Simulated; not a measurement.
# GaAs/InP: short-period superlattices

Aim: gap, minibands and decay constants of GaAs/InP superlattices of several periods. The crystals are GaAs zinc blende(001) and InP zinc blende(001), on a common net of side 4.066 Å (+0.0 % and -3.5 % against typed lattice constants near PBE's). Layer spacings come from each crystal relaxed along the normal on that net, and the joins take bond lengths estimated from both crystals. The stacks are then relaxed. The first steps treat the bulk crystals alone. r2SCAN has lattice constants of its own, so the true strain differs.

Program: an electronic-structure code. Level of theory: r2SCAN DFT, plane waves, PAW files, in the first sound run; inputs show where later runs differ. Results are calculated unless marked as measured.

## 1. The structure

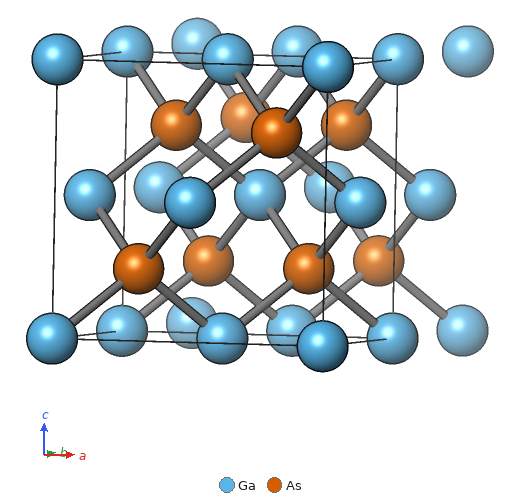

Start, viewed slightly off an axis; gallium blue, arsenic orange. 1×2×1 cells are drawn. This picture shows the conventional cell, with its axes. Bonds to atoms that aren't drawn are left out. Some periodic images of atoms are drawn too.

Coordinates:

```cif
data_structure
_symmetry_space_group_name_H-M 'P 1'
_symmetry_Int_Tables_number 1
_cell_length_a 4.0659
_cell_length_b 4.0659
_cell_length_c 5.7500
_cell_angle_alpha 90.000
_cell_angle_beta 90.000
_cell_angle_gamma 90.000
_cell_volume 95.05
loop_
_atom_site_label
_atom_site_type_symbol
_atom_site_fract_x
_atom_site_fract_y
_atom_site_fract_z
_atom_site_occupancy
Ga1 Ga 0.00000 0.00000 0.00000 1
As2 As 0.50000 0.00000 0.25000 1
Ga3 Ga 0.50000 0.50000 0.50000 1
As4 As 0.00000 0.50000 0.75000 1
```

## 2. Relaxing along the normal, strain 0, crystal GaAs zinc blende(001)

The crystal is held to the common net and relaxed along the normal.

Contents of input.yaml:

```yaml
crystal:
  lattice:
    - [4.0658639918, 0.0, 0.0]
    - [0.0, 4.0658639918, 0.0]
    - [0.0, 0.0, 5.75]
  atoms:
    - { symbol: Ga, position: [0.0, 0.0, 0.0] }
    - { symbol: As, position: [0.5, 0.0, 0.25] }
    - { symbol: Ga, position: [0.5, 0.5, 0.5] }
    - { symbol: As, position: [0.0, 0.5, 0.75] }
kpoints:
  mp_grid: { grid: [6, 6, 4] }
scf:
  occupations: { method: fixed }
  max_iter: 120
hamiltonian:
  xc: r2scan
output: {}
relax:
  f_tol: 0.01
  max_steps: 40
  cell: { fix: [a, b, angles] }
```

Command:

```sh
> dft run input.yaml --threads 8 --pin off --max-ram 20480MiB --backend cpu --events-out ev --progress --plain --runs-dir out
```

Numbers of over 12 decimals in the logs are rounded to 6 here.

Log:

```text
Engine: dft, aarch64-unknown-linux-gnu
Pseudopotentials: kind: paw
Pseudopotential: Ga, paw, valence charge 13, recommended cutoff 500 eV (meta_gga), Ga.paw
Pseudopotential: As, paw, valence charge 15, recommended cutoff 500 eV (meta_gga), As.paw
Functional definition: r2SCAN
  parameter k0 = 0.174
  parameter k1 = 0.065
  parameter a1 = 4.9479
  exchange = r2scan_x(k0 = k0, k1 = k1, a1 = a1)
  correlation = r2scan_c
Crystal: 4 atoms, lattice volume = 95.055 Å³
Basis set: ecut = 500 eV, 2429 PW (Γ), exchange–correlation on 120×120×180 points (64 copies of the dense FFT grid, shifted against one another)
Bands: 34, of which v1, the nominal top of the filled ones, is band 28 counted from 1 (27 counted from 0)
Symmetry: 16 space group operations
Space group: F-43m (ITA 216), of the structure as read, at distance tolerance 4.6e-5 Å
k-points: 30 of 144 (time reversal used)
Non-local potential: Ga, projectors of the file, l = 0: 2, l = 1: 2, l = 2: 3, l = 3: 1
Non-local potential: As, projectors of the file, l = 0: 2, l = 1: 2, l = 2: 3, l = 3: 1
PAW form: soft (Blöchl's): semilocal exchange-correlation on the pseudo side does not see the compensation charge
PAW frozen core: Ga, regenerated for the run's functional (the file was generated under x = pbe(κ = 0.804, μ = 0.219515), c = pbe(β = 0.066725))
PAW frozen core: As, regenerated for the run's functional (the file was generated under x = pbe(κ = 0.804, μ = 0.219515), c = pbe(β = 0.066725))
PAW one-centre angular grid: Ga, 590 points (default); XC on 160 Gauss nodes
PAW one-centre angular grid: As, 590 points (default); XC on 160 Gauss nodes
Initial density: superposition of atomic densities (neutral atoms: chi_scale 0, normalization atom), corrected by the library's trained network
Initial wavefunctions: pseudopotential atomic-orbital guess
Functional: x = r2scan, c = r2scan; τ floored in thin density (d = 2e-4 eV/Å³)
SCF iter   1: F=—  HF=-17311.449382 eV  |F-HF|=—  |Δ(HF+E_count)|=         —  Δρ=7.95e-3  dr2=2.22e-2  dr2_τ=7.29e-3  ethr=1.77e-3  ⟨swp⟩=4.2  Hψ=3380  notcnv=0  defer=95
preconditioner: auto → Resta (q_TF=auto, 2.498 Å⁻¹)  ε∞=3.2  [insulator: Δε(μ)=0.553 eV  Ē_g=15.269 eV  n_scr=28 (ndim 8)  ℏωp=22.9 eV  f_vac=0.104  ε∞_Penn≈3.2]
SCF iter   2: F=—  HF=-17311.462911 eV  |F-HF|=—  |Δ(HF+E_count)|=   1.35e-2  Δρ=2.04e-3  dr2=2.71e-3  dr2_τ=7.42e-5  ethr=3.97e-5  ⟨swp⟩=2.7  Hψ=2202  notcnv=0  defer=117
SCF iter   3: F=—  HF=-17311.462649 eV  |F-HF|=—  |Δ(HF+E_count)|=   2.62e-4  Δρ=1.77e-3  dr2=1.42e-3  dr2_τ=7.59e-6  ethr=4.84e-6  ⟨swp⟩=2.0  Hψ=1566  notcnv=0  defer=90
automatic band count: iteration 3 solves 33 bands in place of 34: the levels show a gap, and the empty bands left out lie too high to hold charge; the band table lists the bands solved (type scf.n_extra_bands for more)
SCF iter   4: F=—  HF=-17311.462890 eV  |F-HF|=—  |Δ(HF+E_count)|=   2.41e-4  Δρ=3.18e-4  dr2=8.83e-5  dr2_τ=1.33e-6  ethr=2.53e-6  ⟨swp⟩=3.0  Hψ=1866  notcnv=0  defer=90
SCF iter   5: F=—  HF=-17311.462858 eV  |F-HF|=—  |Δ(HF+E_count)|=   3.14e-5  Δρ=1.01e-4  dr2=1.06e-5  dr2_τ=1.83e-7  ethr=1.58e-7  ⟨swp⟩=2.0  Hψ=1806  notcnv=0  defer=26
SCF iter   6: F=—  HF=-17311.462865 eV  |F-HF|=—  |Δ(HF+E_count)|=   6.63e-6  Δρ=3.52e-5  dr2=2.25e-6  dr2_τ=2.34e-8  ethr=1.90e-8  ⟨swp⟩=2.0  Hψ=1441  notcnv=0  defer=30
SCF iter   7: F=—  HF=-17311.462866 eV  |F-HF|=—  |Δ(HF+E_count)|=   5.76e-7  Δρ=9.53e-6  dr2=1.54e-7  dr2_τ=9.37e-10  ethr=4.02e-9  ⟨swp⟩=2.0  Hψ=1206  notcnv=0  defer=35
SCF iter   8: F=-17311.462866 eV  HF=-17311.462866 eV  |F-HF|=2.00e-10  |Δ(HF+E_count)|=   4.79e-9  Δρ=1.22e-6  dr2=2.36e-9  dr2_τ=1.60e-11  ethr=1.79e-10  ⟨swp⟩=4.0  Hψ=3584  notcnv=0
SCF 1 converged in 8 iterations: F = -17311.462866 eV  dr2 = 2.36e-9
  greatest PAW one-centre occupation: 0.999 electrons in one spin orbital (limit 2), on the As atom at site 3 (counted from 0), in its partial waves of l = 2
relax step   1: F+E_penalty+E_count = -17311.46286561 eV  Δ(F+E_penalty+E_count) = +0.000e0 eV  max|allowed force component| = 3.469e-17 eV/Å  Δτ_max = 0.0000 Å  P = -2.883 GPa  Ω = 95.055 Å³  fix = [a, b, alpha, beta, gamma]  reactions: a -2.827, b -2.827 GPa  (8 SCF iters, dr2 threshold 1.00e-7 eV, accepted)
Crystal: 4 atoms, lattice volume = 92.306 Å³
Basis set: ecut = 500 eV, 2373 PW (Γ), exchange–correlation on 120×120×180 points (64 copies of the dense FFT grid, shifted against one another)
Initial density: handed on by an earlier stage of this run
Initial wavefunctions: those handed on with the density
iter 1 solved again at ethr=3.56e-6 eV; its pass at ethr=3.10e-3 eV (dr2=1.99e-3 eV) is discarded
SCF iter   1: F=—  HF=-17311.469900 eV  |F-HF|=—  |Δ(HF+E_count)|=         —  Δρ=1.45e-3  dr2=2.00e-3  dr2_τ=4.43e-3  ethr=3.56e-6  ⟨swp⟩=1.6  Hψ=4951  notcnv=0  defer=57
automatic band count: iteration 1 solves 32 bands in place of 34: the levels show a gap, and the empty bands left out lie too high to hold charge; the band table lists the bands solved (type scf.n_extra_bands for more)
preconditioner: auto → Resta (q_TF=auto, 2.510 Å⁻¹)  ε∞=3.6  [insulator: Δε(μ)=0.693 eV  Ē_g=14.450 eV  n_scr=28 (ndim 8)  ℏωp=23.2 eV  f_vac=0.082  ε∞_Penn≈3.6]
SCF iter   2: F=—  HF=-17311.488328 eV  |F-HF|=—  |Δ(HF+E_count)|=   1.84e-2  Δρ=1.12e-3  dr2=1.30e-3  dr2_τ=7.79e-6  ethr=3.56e-6  ⟨swp⟩=3.0  Hψ=1636  notcnv=0  defer=60
SCF iter   3: F=—  HF=-17311.488501 eV  |F-HF|=—  |Δ(HF+E_count)|=   1.73e-4  Δρ=5.23e-4  dr2=2.92e-4  dr2_τ=2.26e-6  ethr=2.32e-6  ⟨swp⟩=2.0  Hψ=1225  notcnv=0  defer=60
SCF iter   4: F=—  HF=-17311.488604 eV  |F-HF|=—  |Δ(HF+E_count)|=   1.04e-4  Δρ=2.58e-4  dr2=2.72e-5  dr2_τ=4.96e-7  ethr=5.22e-7  ⟨swp⟩=2.0  Hψ=1860  notcnv=0  defer=60
SCF iter   5: F=—  HF=-17311.488582 eV  |F-HF|=—  |Δ(HF+E_count)|=   2.19e-5  Δρ=1.10e-4  dr2=1.08e-5  dr2_τ=8.26e-8  ethr=4.85e-8  ⟨swp⟩=2.0  Hψ=1710  notcnv=0  defer=57
SCF iter   6: F=-17311.488583 eV  HF=-17311.488583 eV  |F-HF|=1.08e-7  |Δ(HF+E_count)|=   4.50e-7  Δρ=1.76e-5  dr2=3.48e-7  dr2_τ=2.76e-9  ethr=7.14e-10  ⟨swp⟩=3.4  Hψ=3984  notcnv=0
SCF 2 converged in 6 iterations: F = -17311.488583 eV  dr2 = 3.48e-7
relax step   2: F+E_penalty+E_count = -17311.48858280 eV  Δ(F+E_penalty+E_count) = -2.572e-2 eV  max|allowed force component| = 5.898e-17 eV/Å  Δτ_max = 0.0000 Å  P = -1.030 GPa  Ω = 92.306 Å³  energy of the carried Pulay correction = +6.502e-4 eV  fix = [a, b, alpha, beta, gamma]  reactions: a -1.599, b -1.599 GPa  (6 SCF iters, dr2 threshold 4.00e-7 eV, accepted)
Crystal: 4 atoms, lattice volume = 92.401 Å³
Basis set: ecut = 500 eV, 2397 PW (Γ), exchange–correlation on 120×120×180 points (64 copies of the dense FFT grid, shifted against one another)
iter 1 solved again at ethr=5.44e-9 eV; its pass at ethr=3.10e-3 eV (dr2=3.05e-6 eV) is discarded
SCF iter   1: F=—  HF=-17311.488562 eV  |F-HF|=—  |Δ(HF+E_count)|=         —  Δρ=5.53e-5  dr2=2.46e-6  dr2_τ=5.70e-6  ethr=5.44e-9  ⟨swp⟩=3.1  Hψ=4369  notcnv=0  defer=9
automatic band count: iteration 1 solves 32 bands in place of 34: the levels show a gap, and the empty bands left out lie too high to hold charge; the band table lists the bands solved (type scf.n_extra_bands for more)
preconditioner: auto → Resta (q_TF=auto, 2.510 Å⁻¹)  ε∞=3.6  [insulator: Δε(μ)=0.725 eV  Ē_g=14.433 eV  n_scr=28 (ndim 8)  ℏωp=23.2 eV  f_vac=0.089  ε∞_Penn≈3.6]
SCF iter   2: F=—  HF=-17311.488591 eV  |F-HF|=—  |Δ(HF+E_count)|=   2.87e-5  Δρ=4.77e-5  dr2=2.12e-6  dr2_τ=1.04e-8  ethr=4.39e-9  ⟨swp⟩=2.3  Hψ=1516  notcnv=0  defer=16
SCF iter   3: F=—  HF=-17311.488591 eV  |F-HF|=—  |Δ(HF+E_count)|=   3.04e-7  Δρ=2.15e-5  dr2=4.31e-7  dr2_τ=3.55e-9  ethr=3.79e-9  ⟨swp⟩=2.0  Hψ=1147  notcnv=0  defer=19
SCF iter   4: F=—  HF=-17311.488591 eV  |F-HF|=—  |Δ(HF+E_count)|=   1.79e-7  Δρ=7.93e-6  dr2=4.67e-8  dr2_τ=4.83e-10  ethr=7.69e-10  ⟨swp⟩=2.0  Hψ=1799  notcnv=0  defer=19
SCF iter   5: F=-17311.488591 eV  HF=-17311.488591 eV  |F-HF|=2.50e-9  |Δ(HF+E_count)|=   3.62e-8  Δρ=4.01e-6  dr2=1.34e-8  dr2_τ=1.26e-10  ethr=5.20e-11  ⟨swp⟩=5.0  Hψ=4044  notcnv=0
SCF 3 converged in 5 iterations: F = -17311.488591 eV  dr2 = 1.34e-8
relax step   3: F+E_penalty+E_count = -17311.48859126 eV  Δ(F+E_penalty+E_count) = -8.460e-6 eV  max|allowed force component| = 9.010e-17 eV/Å  Δτ_max = 0.0000 Å  P = -1.099 GPa  Ω = 92.401 Å³  energy of the carried Pulay correction = +6.272e-4 eV  fix = [a, b, alpha, beta, gamma]  reactions: a -1.647, b -1.647 GPa  (5 SCF iters, dr2 threshold 2.91e-8 eV, accepted)
Initial wavefunctions: pseudopotential atomic-orbital guess (no wavefunctions were taken with the density)
iter 1 solved again at ethr=1.70e-7 eV; its pass at ethr=3.10e-3 eV (dr2=9.49e-5 eV) is discarded
SCF iter   1: F=—  HF=-17311.488046 eV  |F-HF|=—  |Δ(HF+E_count)|=         —  Δρ=3.43e-5  dr2=3.59e-7  dr2_τ=3.80e-7  ethr=1.70e-7  ⟨swp⟩=2.0  Hψ=5545  notcnv=0  defer=119
preconditioner: auto → Resta (q_TF=auto, 2.510 Å⁻¹)  ε∞=3.3  [insulator: Δε(μ)=0.724 eV  Ē_g=15.270 eV  n_scr=28 (ndim 8)  ℏωp=23.2 eV  f_vac=0.088  ε∞_Penn≈3.3]
SCF iter   2: F=—  HF=-17311.488046 eV  |F-HF|=—  |Δ(HF+E_count)|=   1.25e-7  Δρ=2.31e-5  dr2=2.26e-7  dr2_τ=8.97e-9  ethr=6.41e-10  ⟨swp⟩=2.0  Hψ=1492  notcnv=0  defer=66
SCF iter   3: F=—  HF=-17311.488046 eV  |F-HF|=—  |Δ(HF+E_count)|=   7.40e-8  Δρ=3.25e-6  dr2=4.19e-9  dr2_τ=7.45e-10  ethr=4.03e-10  ⟨swp⟩=2.0  Hψ=1504  notcnv=0  defer=66
SCF iter   4: F=—  HF=-17311.488046 eV  |F-HF|=—  |Δ(HF+E_count)|=   1.37e-8  Δρ=1.47e-6  dr2=1.19e-9  dr2_τ=1.16e-11  ethr=7.47e-12  ⟨swp⟩=2.0  Hψ=1512  notcnv=0  defer=66
SCF iter   5: F=—  HF=-17311.488046 eV  |F-HF|=—  |Δ(HF+E_count)|=  2.04e-10  Δρ=3.76e-7  dr2=4.02e-11  dr2_τ=2.96e-12  ethr=2.13e-12  ⟨swp⟩=2.1  Hψ=1554  notcnv=0  defer=66
SCF iter   6: F=-17311.488046 eV  HF=-17311.488046 eV  |F-HF|=1.09e-11  |Δ(HF+E_count)|=  1.35e-10  Δρ=2.26e-7  dr2=2.09e-11  dr2_τ=4.19e-13  ethr=1.00e-12  ⟨swp⟩=4.0  Hψ=3534  notcnv=0
SCF 4 converged in 6 iterations: F = -17311.488046 eV  dr2 = 2.09e-11
relax step   4: F+E_penalty+E_count = -17311.48804594 eV  Δ(F+E_penalty+E_count) = +5.453e-4 eV  max|allowed force component| = 9.292e-17 eV/Å  Δτ_max = 0.0000 Å  P = -1.104 GPa  Ω = 92.401 Å³  fix = [a, b, alpha, beta, gamma]  reactions: a -1.650, b -1.650 GPa  stress off target by 1.29e-2 GPa on what of the cell is left free  SCF on the basis re-selected at this cell (its energy is not comparable with the rows above)  (6 SCF iters)
basis re-selected at this cell: Δ(F+E_penalty+E_count) = +5.453e-4 eV, ΔP = -0.005 GPa vs the last step (what re-selecting the basis moved, of the pressure what is left beyond the Pulay correction that the steps carried, after the strain that the cell walked since its last selection, with what the two solves' SCF thresholds leave and, on support functions, any second-order correction that the steps lacked; it is no m [...]
SCF converged after 6 iterations
Free energy (F): -17311.488046 eV
Harris-Foulkes:  -17311.488046 eV  (|F-HF|=1.09e-11)
Internal energy: -17311.488046 eV  (E = F + TS)
E sigma→0 (E₀):  -17311.488046 eV
Fermi energy:    7.743158 eV
--- Per-component energies (eV) ---
  E_band       = -676.643672
  E_kinetic    = 435.967348
  E_local      = -7902.103759  (includes V_loc(G=0)·N_el)
  E_nonlocal   = -485.697352
  E_hartree    = 3979.441558
  E_xc         = -272.575520
  E_vxc        = -286.939069  (∫ρ·V_xc dr)
  E_paw        = -7704.268625  (= ΣΔE_a)
  E_vpaw       = -411.758561  (= ΣTr[D̂ρ^β])
  E_aug_tail   = -0.000091  (compensation charges beyond the density's cutoff)
  E_vtau       = 15.004843  (kinetic-family band-sum trace: ∫τ·v_τ [+ j·A + Jᵃ·Aᵃ] dr)
  E_ewald      = -5358.030650
  E_core_change = -4.220955  (= ΣΔE_core)
  E_smearing   = -0.000000  (= −TS)
  E_closure    = -0.000000  (closes the sum)
  Σ components = -17311.488046   (vs F -17311.488046, Δ=0.00e0)
--- Forces (eV/Å), atoms counted from 1 ---
  atom   1  Ga    -0.00000000    -0.00000000    -0.00000000
  atom   2  As     0.00000000     0.00000000     0.00000000
  atom   3  Ga    -0.00000000    -0.00000000     0.00000000
  atom   4  As     0.00000000     0.00000000     0.00000000
  max |Σ_I F_I| component: 3.01e-16 eV/Å
--- Stress (GPa, compression-positive) ---
       -1.650174      -0.000000       0.000000
       -0.000000      -1.650174       0.000000
        0.000000       0.000000      -0.012881
  P = ⅓ Tr σ = -1.1044 GPa (-11.044 kbar)
--- Relaxed structure (3 steps of the walk, 3 accepted, 1 SCFs on fresh bases) ---
  F+E_penalty+E_count = -17311.48804594 eV   max|allowed force component| = 9.292e-17 eV/Å   (the final SCF, on the basis selected at the relaxed cell)
  cell:  # Å, volume = 92.4013 Å³
    - [4.0658639918, 0.0, 0]
    - [0.0, 4.0658639918, 0]
    - [0, 0, 5.589492]
  atoms:
    - { symbol: Ga, position: [0, 0, 0] }
    - { symbol: As, position: [0.5, 0, 0.250000] }
    - { symbol: Ga, position: [0.5, 0.5, 0.500000] }
    - { symbol: As, position: [0, 0.5, 0.750000] }
```

It took 8.1 s on 8 threads of Arm Neoverse V2, shared host; peak memory 0.62 GiB.

Step by step:

```csv
step,energy less that of the first step (eV),largest force component (eV/Å),pressure (GPa),volume (Å³)
1,0.0000,0.0000,-2.88,95.05
2,-0.0257,0.0000,-1.03,92.31
3,-0.0257,0.0000,-1.10,92.40
4*,-0.0252,0.0000,-1.10,92.40
```

Relaxation steps marked * repeat the geometry before them on a plane-wave basis chosen anew for their cell, so energy and pressure can jump there.

The run keeps the 16 symmetry operations that it works with, so distortions that break them were not tested.

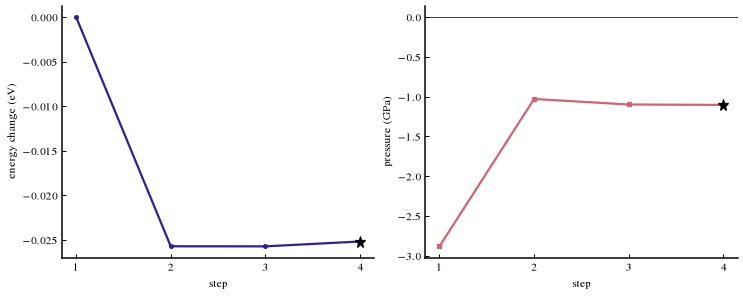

Energy and pressure along the relaxation. Stars mark steps on a basis chosen anew.

```csv
cell as run,before,after,change
a (Å),4.066,4.066,-0.0 %
b (Å),4.066,4.066,-0.0 %
c (Å),5.750,5.589,-2.8 %
volume (Å³/atom),23.76,23.10,-2.8 %
```

Final coordinates:

```xyz
4
Lattice="4.0659 0.0000 0.0000 0.0000 4.0659 0.0000 0.0000 0.0000 5.5895" Properties=species:S:1:pos:R:3 pbc="T T T"
Ga    0.0000    0.0000    0.0000
As    2.0329    0.0000    1.3974
Ga    2.0329    2.0329    2.7947
As    0.0000    2.0329    4.1921
```

Numbers from this step:

| Quantity | Value |
| --- | --- |
| free energy | -17311.4880 eV |
| Fermi energy | 7.743 eV |
| pressure | -1.104 GPa |

The cell shrank by 2.8 % in volume.

## 3. Band edges, strain 0, crystal GaAs zinc blende(001)

The band edges of this cell are searched, off the mesh as well.

input.yaml, as its differences from that of step 2:

```diff
@@ -4,3 +4,3 @@
     - [0.0, 4.0658639918, 0.0]
-    - [0.0, 0.0, 5.75]
+    - [0.0, 0.0, 5.5894917957]
   atoms:
@@ -12,2 +12,3 @@
   mp_grid: { grid: [6, 6, 4] }
+  band_path: { path: [VBM, CBM], npoints: 24 }
 scf:
@@ -17,6 +18,7 @@
   xc: r2scan
-output: {}
-relax:
-  f_tol: 0.01
-  max_steps: 40
-  cell: { fix: [a, b, angles] }
+output:
+  eigenvalues: true
+checkpoint:
+  write: GaAs.run
+  compress: false
+  write_wavefunctions: false
```

Log:

```text
[...]
Crystal: 4 atoms, lattice volume = 92.401 Å³
Basis set: ecut = 500 eV, 2397 PW (Γ), exchange–correlation on 120×120×180 points (64 copies of the dense FFT grid, shifted against one another)
Bands: 34, of which v1, the nominal top of the filled ones, is band 28 counted from 1 (27 counted from 0)
Symmetry: 16 space group operations
[...]
k-points: 30 of 144 (time reversal used)
[...]
SCF iter   1: F=—  HF=-17311.471888 eV  |F-HF|=—  |Δ(HF+E_count)|=         —  Δρ=8.02e-3  dr2=2.21e-2  dr2_τ=8.11e-3  ethr=1.77e-3  ⟨swp⟩=4.5  Hψ=3405  notcnv=0  defer=108
[...]
SCF iter   8: F=-17311.488046 eV  HF=-17311.488046 eV  |F-HF|=3.57e-10  |Δ(HF+E_count)|=   9.04e-9  Δρ=1.15e-6  dr2=2.03e-9  dr2_τ=1.42e-11  ethr=1.79e-10  ⟨swp⟩=8.6  Hψ=3680  notcnv=0
SCF 1 converged in 8 iterations: F = -17311.488046 eV  dr2 = 2.03e-9
[...]
NSCF: frozen V_eff on 40 k-points
[...]
SCF converged after 8 iterations
Free energy (F): -17311.488046 eV
[...]
Internal energy: -17311.488046 eV  (E = F + TS)
E sigma→0 (E₀):  -17311.488046 eV
Fermi energy:    7.743140 eV
[...]
--- Band table (eV; the first three rows and the last of 30) ---
  k-point 0: bands = [... 24 lower, 4.8165, 7.5838, 7.5838, 7.7431, 8.4675, 9.3223, 9.4179, 11.6299, ... 2 higher]
  k-point 1: bands = [... 24 lower, 5.0860, 5.7789, 6.9195, 6.9195, 9.2427, 10.1882, 10.2135, 11.0413, ... 2 higher]
  k-point 2: bands = [... 24 lower, 5.8509, 5.8509, 5.8509, 5.8509, 9.7642, 9.7642, 11.2658, 11.2658, ... 2 higher]
  k-point 29: bands = [... 24 lower, 4.1073, 4.1073, 4.3059, 4.3059, 12.7698, 12.7698, 12.8741, 12.8741, ... 2 higher]
```

Elapsed: 8.4 s, on 8 threads; peak memory 0.62 GiB; 62 s of CPU time.

Numbers from this step:

```yaml
gap_on_the_k_mesh: 0.7244 eV
gap_on_path: 0.7244 eV, by band count; negative where bands overlap
edge_places_on_path: 0, 0 1/A along the path
```

Levels at VBM (eV): -6.87, -2.93, -2.93, -0.16, -0.16, 0.00, 0.72, 1.58, 1.67, 3.89, 3.97, 3.97.

The searched edges give 0.724 eV, as on the mesh.

(Continued in part 2 of 7.)

[Logs are printed without paths, hosts, clocks, repeated set-up lines and the standing remarks that a program may print on its own settings, such as how far it seeks lower states.]

[Hosts, paths, dates, database ids (printed as entryN), source tags and the programs' standing remarks are cut or masked in the printed files.]
